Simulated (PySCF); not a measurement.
```
atom    x (Å)    y (Å)    z (Å)
   C   3.0789  -0.1878  -0.6357
   C   1.6516  -0.1000  -0.5031
   C   0.4474  -0.0339  -0.4178
   C  -0.9210   0.0513  -0.2274
   C  -2.0287  -0.0183  -1.0282
   C  -2.9787   0.1777   0.0821
   O  -4.1671   0.2439   0.2062
   C  -1.7496   0.2593   1.0176
   O  -1.5191   0.4094   2.1771
   H   3.4307   0.5664  -1.3396
   H   3.3523  -1.1722  -1.0160
   H   3.5572  -0.0305   0.3305
   H  -2.1583  -0.1649  -2.0845
```

Geometry: GFN2-xTB.

All numbers below come from PySCF 2.14.0, PBE0/def2-SVPD, SCF density, gas phase.

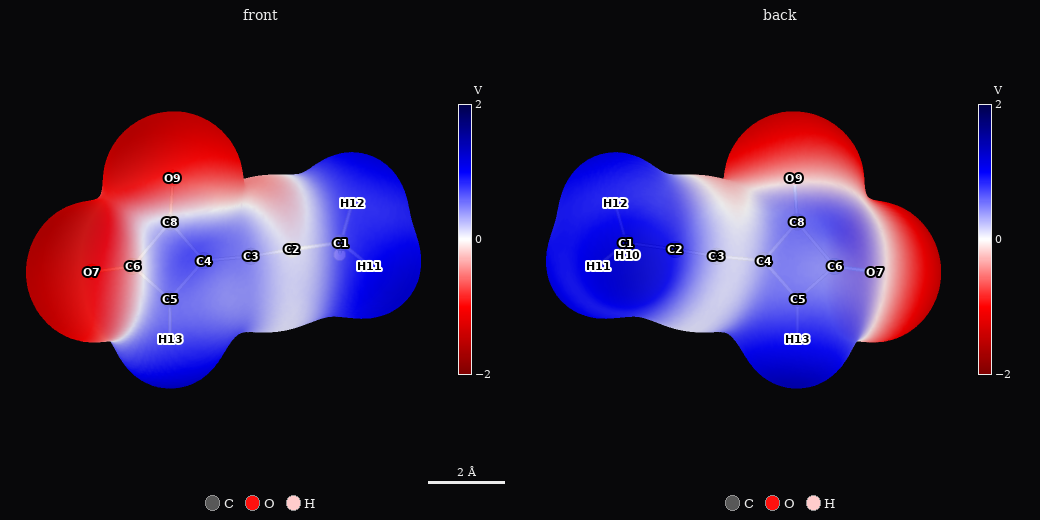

C7H4O2 (SMILES CC#Cc1cc(=O)c1=O). The electrostatic potential painted on the density surface at 0.001 e/bohr³, seen from the front and from behind; red is negative and blue positive.

Question: Describe the electrostatic potential map.

Answer: The most negative region (about −1.6 V, or −37 kcal/mol for a unit charge) lies over O7, the most positive (about +1.4 V, or +32 kcal/mol for a unit charge) over H13. O7 is a likely acceptor of a hydrogen bond.

Question: What dipole moment does the calculation give?

Answer: Its dipole moment is 6.76 D.

The TDDFT PBE0/def2-SVPD run behind this (13 atoms in its input) took 39 s of wall time on one thread of Intel Xeon Platinum 8488C, with a peak memory of 0.92 GiB. The host was shared with other jobs, which can slow a run.
